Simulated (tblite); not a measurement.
# Energy and gradient calculation, with input and output: CH₃NOSi

- system: CH₃NOSi, multiplicity 3, SMILES C1=N[SiH2]O1
- method: GFN1-xTB, U-SCC (tblite 0.8.0)

The geometry is that of the parent species in another charge or spin state. The geometry comes from this level: GFN2-xTB.

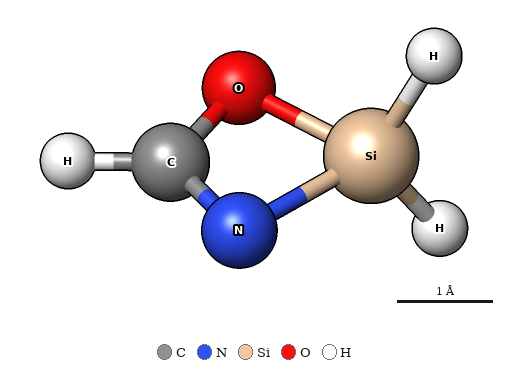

*The structure (ball-and-stick view, seen at a tilt).*

Bond lengths as drawn: C–H 1.08 Å, C–N 1.28 Å, C–O 1.33 Å, H–Si 1.44 Å, N–Si 1.77 Å and O–Si 1.76 Å.

## Results in brief

- outcome: converged
- total energy: −13.354191 hartree
- largest force: 9.182 eV/Å
- dipole moment: 2.46 D
- hardware: 1 thread of Intel Xeon @ 2.70GHz, 189 GiB of memory available, shared host
- wall time: 0.95 s
- peak memory: 0.091 GiB

## The input (job.py)
```python
import json
import numpy as np
from ase.io import read
from tblite.ase import TBLite
from ase.units import kJ, mol as mol_
from ase.units import Debye

mol = read("geom.xyz")
start = mol.get_positions()

mol.calc = TBLite(
    method="GFN1-xTB",
    multiplicity=3,
    accuracy=0.1,
    spin_polarization=1.0,
)
print(f"E: {mol.get_potential_energy() / (kJ / mol_):.6f} kJ/mol")
print(f"Dipole: {np.linalg.norm(mol.get_dipole_moment()) / Debye:.4f} D")
print("Charges:", np.round(mol.get_charges(), 4))
print("Forces (eV/angstrom):")
for a, F in zip(mol, mol.get_forces()):
    print(f"{a.symbol:<2} {F[0]:11.6f} {F[1]:11.6f} {F[2]:11.6f}")
json.dump(dict(energy=mol.get_potential_energy(), forces=mol.get_forces().tolist(), dipole=mol.get_dipole_moment().tolist(), charges=mol.get_charges().tolist(),
               symbols=mol.get_chemical_symbols(), start=start.tolist(), final=mol.positions.tolist()), open("results.json", "w"))
```

## File geom.xyz
```
7

C     -0.125000    -0.545120    -1.015430
N      0.122720    -1.217460     0.048020
Si     0.121400     0.344100     0.885740
O     -0.209270     0.760940    -0.789800
H     -0.260480    -0.934790    -2.012220
H     -1.054030     0.680980     1.654780
H      1.404660     0.911330     1.228920
```

Command:
```bash
python job.py
```

## The program's output
```
------------------------------------------------------------
  cycle        total energy    energy error   density error
------------------------------------------------------------
      1     -13.05343581696  -1.3162101E+01   5.2758444E-01
      2     -13.11304783942  -5.9612022E-02   3.1990334E-01
      3     -13.21296932444  -9.9921485E-02   2.7882585E-01
      4     -13.31420675213  -1.0123743E-01   1.5978522E-01
      5     -13.34688535333  -3.2678601E-02   7.2058867E-02
      6     -13.35177740955  -4.8920562E-03   4.2293760E-02
      7     -13.35366310993  -1.8857004E-03   1.5072367E-02
      8     -13.35402593095  -3.6282102E-04   5.7845835E-03
      9     -13.35408869508  -6.2764126E-05   4.6650232E-03
     10     -13.35419036852  -1.0167344E-04   6.6326064E-04
     11     -13.35418958603   7.8248628E-07   8.5663678E-04
     12     -13.35419103606  -1.4500258E-06   2.7501035E-04
     13     -13.35419139772  -3.6165949E-07   5.1877573E-05
     14     -13.35419140903  -1.1313695E-08   1.3906169E-05
     15     -13.35419140902   1.2951418E-11   8.4010398E-06
     16     -13.35419140925  -2.3398528E-10   1.2080043E-06
------------------------------------------------------------

 total:                                   0.012 sec
E: -35061.424721 kJ/mol
Dipole: 2.4552 D
Charges: [ 0.2325 -0.2858  0.5078 -0.4244  0.0123 -0.0212 -0.0212]
Forces (eV/angstrom):
C    -1.340411   -2.058322   -8.846911
N     1.308789   -1.735895    6.603737
Si   -0.222614    0.546456   -0.966771
O     0.183014    3.577698    2.993758
H    -0.029904   -0.007439   -0.181759
H     0.205111   -0.147225    0.172738
H    -0.103985   -0.175274    0.225207
```

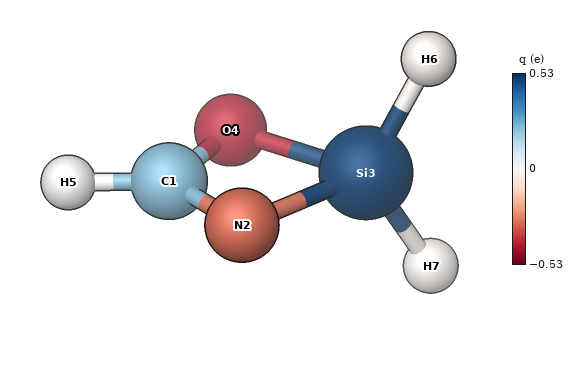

*Mulliken charges, as the colour of each atom (ball-and-stick view, seen at a tilt; atoms are numbered from 1 in the order of the input).*

By element: C +0.23, N −0.29, Si +0.51, O −0.42 and H −0.02 to +0.01 e.
